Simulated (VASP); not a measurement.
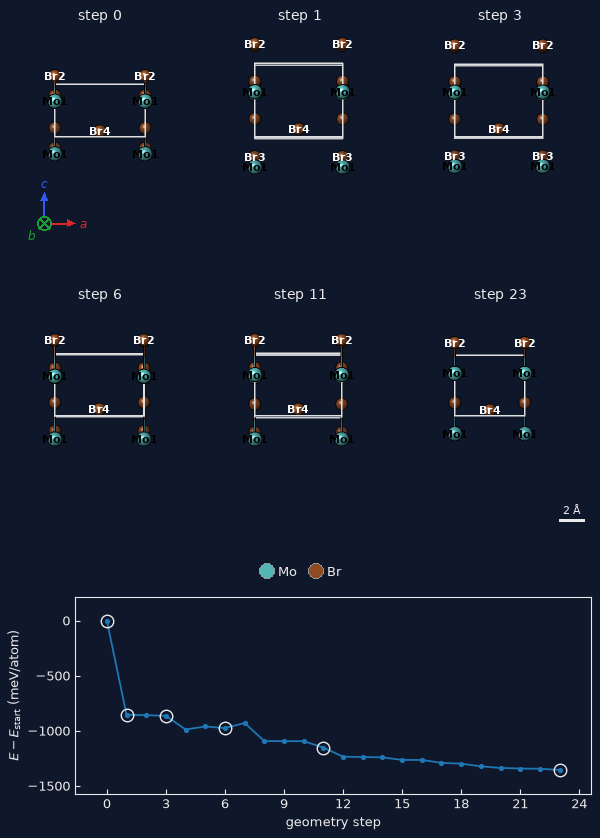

Frames of a relaxation of solid MoBr$_{3}$ (a generated structure, set up in Amm2), marked on the history of the run. Style: ball-and-stick. Shown: the cell of the calculation, along the b axis.

The run lets cell and atoms move.

These are results of Kohn-Sham DFT of a periodic cell, PBE, VASP PAW PBE potentials, recommended in VASP 6.6.1, not measurements.

The input:
```
PREC = Normal
ENCUT = 520
EDIFF = 1E-4
ISMEAR = 0
SIGMA = 0.15
LREAL = F
LASPH = T
NELM = 60
ALGO = Fast
ISIF = 3
LWAVE = F
LCHARG = F
GGA = PE
IBRION = 2
NSW = 24
EDIFFG = -0.08
```

Command:
```bash
cat potpaw_PBE.64/Mo_sv/POTCAR potpaw_PBE.64/Br/POTCAR > POTCAR
mpirun -np 1 vasp_std > vasp.out
```

### Describe the path.

The relaxation stopped without meeting its thresholds, so the last structure isn't shown to be converged. The largest moves relative to the cell, 0.37 Å, are those of Br2 and Br3. Br3 goes along [0 1 −1]. Largest moves by element: Br 0.37 Å, Mo 0.17 Å. The volume changes by +2.5 %, with a 7.333 → 5.681 Å (−22.5 %), b = c 4.270 → 4.910 Å (+15.0 %), α 92.1° → 91.8°. Some distances before and after: Br2–Br3 2.329 → 3.407 Å, Mo1–Br2 2.119 → 2.505 Å, Br2–Br3 (another image) 3.057 → 3.419 Å, Mo1–Br2 (another image) 2.252 → 2.413 Å. Bonds break, among them: Br2–Br3 (2.33 → 3.41 Å). Among the angles between lasting bonds that change: Br2–Mo1–Br3 66.7° → 85.7°, Br2–Mo1–Br2 155.4° → 173.8°, Mo1–Br3–Mo1 155.4° → 173.8°. The space group stays Amm2 (No. 38). The energy falls by 1355 meV per atom in 23 geometry steps. Largest force component: 8.9 eV/Å at the start, 0.56 eV/Å at the end. Pressure: 25.39 GPa at the start and 0.66 GPa at the end. It ran on 1 thread of Intel(R) Xeon(R) Platinum 8488C (Sapphire Rapids) (shared host). From step 0 to 1: Br atoms move most (0.61 Å), volume +89.6 %, energy −854 meV per atom. From step 1 to 3: Mo and Br atoms move most (0.02 Å), volume −2.4 %, energy −9.9 meV per atom. From step 3 to 6: Mo and Br atoms move most (0.18 Å), volume −26.0 %, energy −112 meV per atom. From step 6 to 11: Mo1 moves most (0.10 Å), volume −0.6 %, energy −177 meV per atom. From step 11 to 23: Mo1 moves most (0.37 Å), volume −24.8 %, energy −203 meV per atom.

```tsv
step	E − E(0), meV/atom	largest force component, eV/Å	pressure, GPa	volume, Å³/atom
0	0.00	8.9316	25.39	33.402
1	-853.83	0.5856	-0.25	63.330
2	-858.06	0.6462	-0.65	62.657
3	-863.75	0.7211	-0.63	61.800
4	-987.90	3.5542	1.87	46.628
5	-960.32	4.5450	6.74	39.766
6	-975.60	3.9704	2.48	45.756
7	-928.47	0.7856	-4.43	52.696
8	-1092.75	1.1673	-2.11	48.490
9	-1093.52	1.2827	-1.88	48.308
10	-1093.57	1.3572	-1.75	48.196
11	-1152.28	1.3416	-1.63	45.496
12	-1234.54	0.4224	1.84	38.001
13	-1236.99	1.1218	0.03	40.110
14	-1240.63	0.8777	0.85	39.119
15	-1263.94	1.0118	0.20	38.323
16	-1263.97	0.9752	0.32	38.358
17	-1290.68	0.7174	-1.08	38.443
18	-1297.96	0.5921	-1.72	38.470
19	-1321.85	0.4085	-1.12	37.189
20	-1336.76	0.4695	-0.42	36.019
21	-1341.93	1.0667	1.45	33.724
22	-1344.20	0.8011	0.66	34.568
23	-1354.82	0.5579	0.66	34.229
```

Limits of the set-up: layers or molecules are held without a dispersion correction, so their spacing is unreliable.

Time and hardware: the PBE cell relaxation behind this (4 atoms in its input) lasted 5.2 min of wall time on one MPI rank of Intel Xeon Platinum 8488C (Sapphire Rapids). The machine was shared with other jobs.
